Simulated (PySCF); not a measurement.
## What a change does: single-point calculation on TaCl4O

System: TaCl4O, charge −1.
Method of run 1: RKS PBE, Ta def2-SVP with ECP60, O def2-SVP, Cl def2-SVP; non-relativistic Hamiltonian with a scalar-relativistic core potential; density fitting (PySCF 2.14.0).

Text and figures count atoms from 1; the logs count them from 0 in places.

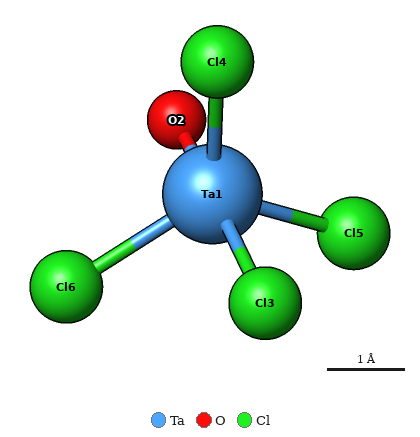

**Figure 1.** The input geometry (ball-and-stick view, seen at a tilt; atoms are numbered from 1 in the order of the input). Sticks mark near contacts.

**The input, run 1**
```python
mol = gto.M(atom='''
Ta     0.00000     0.00000     0.00000
O      0.00000     0.00000     1.55400
Cl     0.00000     0.00000    -2.28780
Cl     2.28780     0.00000     0.00000
Cl    -1.14390     1.98130     0.00000
Cl    -1.14390    -1.98130     0.00000''',
    basis={'Ta': 'def2-SVP', 'O': 'def2-SVP', 'Cl': 'def2-SVP'},
    ecp={'Ta': 'def2-SVP'},
    charge=-1, spin=0)
mf = dft.RKS(mol, xc='PBE')
mf.grids.atom_grid = (50, 194)  # f atoms: at least (60, 302), unpruned
mf = mf.density_fit()  # Ta def2-universal-JKFIT, O def2-universal-JKFIT, Cl def2-universal-JKFIT
mf.conv_tol = 1e-08; mf.max_cycle = 55
mf.kernel(dm0)
```

The script is an equivalent of the set-up of the self-consistent field. The run itself was carried out by a driver, which started from the orbitals of the step before it where there was one and computed the further properties.

Launched with:
```bash
OMP_NUM_THREADS=2 python <driver script>
```

Hardware: 2 threads of Arm Neoverse V2, 24 GiB of memory available, shared host.

**Output (run 1)**
```
init E= -2001.80669814988
  HOMO = -0.0135522731931047  LUMO = 0.127483579941212  gap/eV = 3.83778
cycle= 1 E= -1971.31674009129  delta_E= 30.5  |g|= 1.88  |ddm|= 4.06
  HOMO = 0.132600778073029  LUMO = 0.135822383295515  gap/eV = 0.08766
cycle= 2 E= -1966.432276962  delta_E= 4.88  |g|= 4.13  |ddm|= 10.9
  HOMO = -0.10155991157782  LUMO = 0.075155218843634  gap/eV = 4.80866
cycle= 3 E= -1971.38679577478  delta_E= -4.95  |g|= 1.63  |ddm|= 10.5
  HOMO = -0.0998611631151663  LUMO = 0.0357214186761899  gap/eV = 3.68939
cycle= 4 E= -1971.8596303884  delta_E= -0.473  |g|= 0.572  |ddm|= 1.56
  HOMO = -0.0474873771606538  LUMO = 0.138931523704306  gap/eV = 5.07272
cycle= 5 E= -1971.88186703334  delta_E= -0.0222  |g|= 0.478  |ddm|= 1.16
  HOMO = -0.0741160335917292  LUMO = 0.0853524521530235  gap/eV = 4.33936
cycle= 6 E= -1971.94541232161  delta_E= -0.0635  |g|= 0.0724  |ddm|= 0.582
  HOMO = -0.0736734010665088  LUMO = 0.0869276338555234  gap/eV = 4.37018
cycle= 7 E= -1971.94645641522  delta_E= -0.00104  |g|= 0.0272  |ddm|= 0.0552
  HOMO = -0.0738276932634835  LUMO = 0.0870206178638052  gap/eV = 4.37691
cycle= 8 E= -1971.94658284507  delta_E= -0.000126  |g|= 0.0103  |ddm|= 0.0172
  HOMO = -0.0744263982696603  LUMO = 0.0872765930188427  gap/eV = 4.40016
cycle= 9 E= -1971.94659983577  delta_E= -1.7e-05  |g|= 0.00434  |ddm|= 0.00881
  HOMO = -0.0741856679562968  LUMO = 0.0872619108990824  gap/eV = 4.39321
cycle= 10 E= -1971.94660388339  delta_E= -4.05e-06  |g|= 0.00152  |ddm|= 0.00432
  HOMO = -0.0742631951844247  LUMO = 0.087265331038906  gap/eV = 4.39542
cycle= 11 E= -1971.94660437087  delta_E= -4.87e-07  |g|= 0.000259  |ddm|= 0.00113
  HOMO = -0.0742651874776978  LUMO = 0.0872631431078377  gap/eV = 4.39541
cycle= 12 E= -1971.94660438619  delta_E= -1.53e-08  |g|= 3.75e-05  |ddm|= 0.000275
  HOMO = -0.0742681303214123  LUMO = 0.0872604035234883  gap/eV = 4.39542
cycle= 13 E= -1971.94660438655  delta_E= -3.62e-10  |g|= 3.32e-06  |ddm|= 4.83e-05
  HOMO = -0.0742684112366576  LUMO = 0.0872600781148558  gap/eV = 4.39541
Extra cycle  E= -1971.94660438653  delta_E= 2.27e-11  |g|= 1e-05  |ddm|= 1.19e-05
converged SCF energy = -1971.94660438653
```

For run 2 the input was changed thus:
```diff
-Ta     0.00000     0.00000     0.00000
-O      0.00000     0.00000     1.55400
-Cl     0.00000     0.00000    -2.28780
-Cl     2.28780     0.00000     0.00000
-Cl    -1.14390     1.98130     0.00000
-Cl    -1.14390    -1.98130     0.00000''',
+Ta    -0.00000     0.00000     0.21986
+O     -0.00000     0.00000     1.97739
+Cl     0.00000    -0.00000    -2.31534
+Cl     2.36390    -0.00000     0.09106
+Cl    -1.18195     2.04720     0.09106
+Cl    -1.18195    -2.04719     0.09106''',
```

Predict how the results change.

With the same method and basis, run 2 lies 50.1 kcal/mol lower. The HOMO goes from −2.02 to −2.23 eV. The LUMO goes from 2.37 to 1.40 eV.

**Output (run 2)**
```
init E= -2001.6136581735
  HOMO = -0.00816963584772708  LUMO = 0.0930409586128775  gap/eV = 2.75408
cycle= 1 E= -1971.30774601265  delta_E= 30.3  |g|= 1.93  |ddm|= 3.91
cycle= 2 E= -1964.56198031599  delta_E= 6.75  |g|= 4.06  |ddm|=  5.7
  HOMO = -0.0636246554735794  LUMO = 0.11309170145729  gap/eV = 4.80870
cycle= 3 E= -1970.78211028598  delta_E= -6.22  |g|= 2.24  |ddm|= 4.48
  HOMO = -0.0733325596203723  LUMO = 0.0355503924253271  gap/eV = 2.96286
cycle= 4 E= -1971.89215330407  delta_E= -1.11  |g|= 0.717  |ddm|= 1.62
  HOMO = -0.0781079273420629  LUMO = 0.119827970484109  gap/eV = 5.38611
cycle= 5 E= -1971.88229276053  delta_E= 0.00986  |g|= 0.708  |ddm|=  1.1
  HOMO = -0.0853809097088007  LUMO = 0.0463279432319635  gap/eV = 3.58398
cycle= 6 E= -1972.0155546233  delta_E= -0.133  |g|= 0.24  |ddm|= 0.771
  HOMO = -0.0739425225840857  LUMO = 0.0560068583149968  gap/eV = 3.53610
cycle= 7 E= -1972.01734665051  delta_E= -0.00179  |g|= 0.198  |ddm|= 0.131
  HOMO = -0.0822061575030895  LUMO = 0.0531509468651751  gap/eV = 3.68325
cycle= 8 E= -1972.02244359335  delta_E= -0.0051  |g|= 0.134  |ddm|= 0.0892
  HOMO = -0.0794242918293132  LUMO = 0.0523527594768704  gap/eV = 3.58584
cycle= 9 E= -1972.0256979748  delta_E= -0.00325  |g|= 0.0553  |ddm|= 0.0772
  HOMO = -0.0833489607691221  LUMO = 0.0517119511417726  gap/eV = 3.67519
cycle= 10 E= -1972.02630488469  delta_E= -0.000607  |g|= 0.0168  |ddm|= 0.0607
  HOMO = -0.0819297006917675  LUMO = 0.0515837523562202  gap/eV = 3.63309
cycle= 11 E= -1972.02638199614  delta_E= -7.71e-05  |g|= 0.0012  |ddm|= 0.019
  HOMO = -0.0819015761957374  LUMO = 0.0515268419008309  gap/eV = 3.63077
cycle= 12 E= -1972.02638225697  delta_E= -2.61e-07  |g|= 0.00059  |ddm|= 0.00194
  HOMO = -0.0819521876574769  LUMO = 0.0515226514990084  gap/eV = 3.63204
cycle= 13 E= -1972.02638235661  delta_E= -9.96e-08  |g|= 0.000172  |ddm|= 0.00098
  HOMO = -0.0819544673328173  LUMO = 0.0515267657969749  gap/eV = 3.63221
cycle= 14 E= -1972.02638236563  delta_E= -9.02e-09  |g|= 4.52e-05  |ddm|= 0.000263
  HOMO = -0.0819571096324901  LUMO = 0.0515210420185515  gap/eV = 3.63213
Extra cycle  E= -1972.02638235891  delta_E= 6.73e-09  |g|= 0.000181  |ddm|= 0.000178
converged SCF energy = -1972.02638235891
```

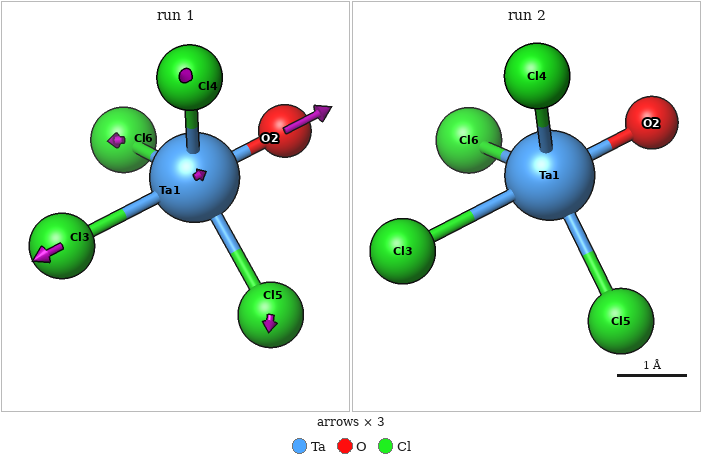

**Figure 2.** The two input geometries at one scale (ball-and-stick view, seen at a tilt). The pink arrows on the first give the shifts of the atoms after the best rigid fit, magnified 3 times. O2 moves most after the best rigid fit: 0.28 Å. By element the largest moves are O 0.28 Å, Cl 0.18 Å, Ta 0.07 Å. Among the contacts that change: Ta1–Cl3 2.288 → 2.535 Å, Ta1–O2 1.554 → 1.758 Å, Ta1–Cl4 2.288 → 2.367 Å.

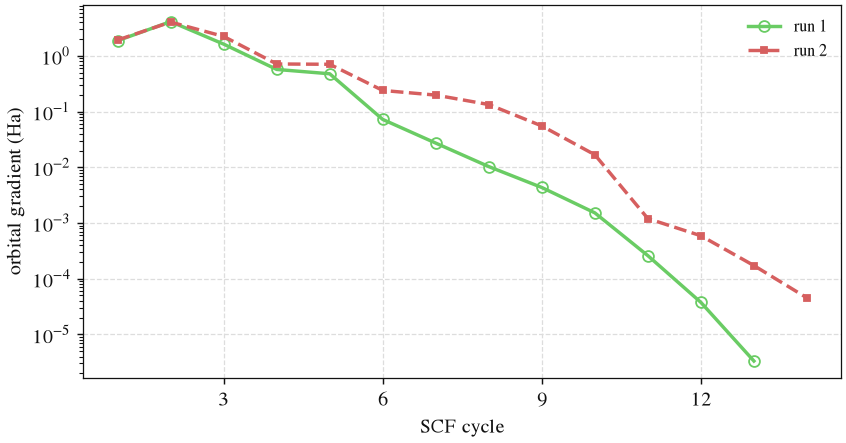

**Figure 3.** Convergence of the two runs: orbital gradient against the SCF cycle. Run 1 takes 13 cycles in all, and run 2 takes 14.

**The two runs side by side**

```csv
quantity,run 1,run 2
outcome,converged,converged
total energy (hartree),−1971.946604,−1972.026382
HOMO (eV),−2.02,−2.23
LUMO (eV),2.37,1.40
basis functions,118,118
wall time (shared host),4.8 s,4.1 s
```
